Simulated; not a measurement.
# Ti₂CO₂ MXene bilayer: how its atoms lie

Ti₂CO₂ MXene bilayer; a = 3.012 Å in the plane. The picture shows the structure after relaxing cell and atoms with PBE with D3(BJ) dispersion.

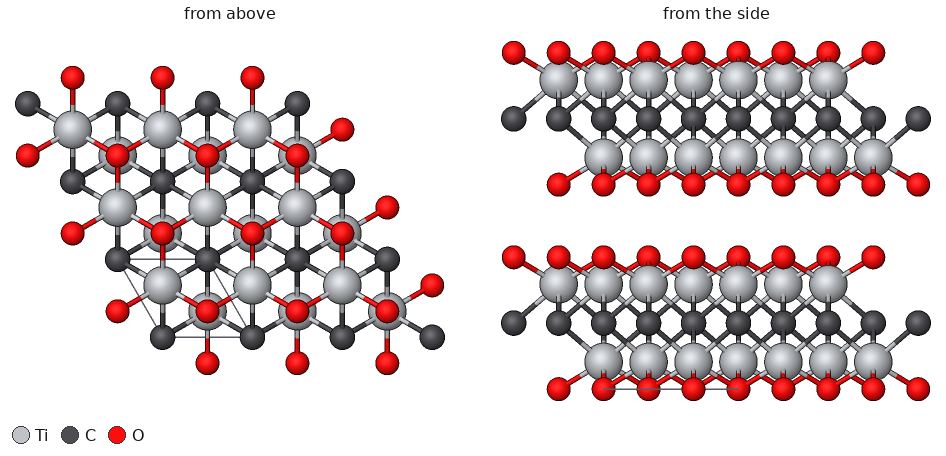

Two layers lie on one another. The gap between them, from the highest nuclei of one to the lowest of the next, measures 2.43 Å, and no bonds cross it. The closest atoms on its two sides are 2.99 Å apart. Each Ti has three O and three C neighbours, 1.96–2.17 Å away, at the corners of a distorted octahedron. Seen from above, the upper and lower neighbours of Ti show at different places, turned by about 60°, which tells the octahedron from a prism.

Measured cost: 48 s on 8 threads of Arm Neoverse V2, shared host (cell relaxation, PBE-D3(BJ), Ti2CO2, 10 atoms, k-mesh 12×12×1, cutoff 420 eV).
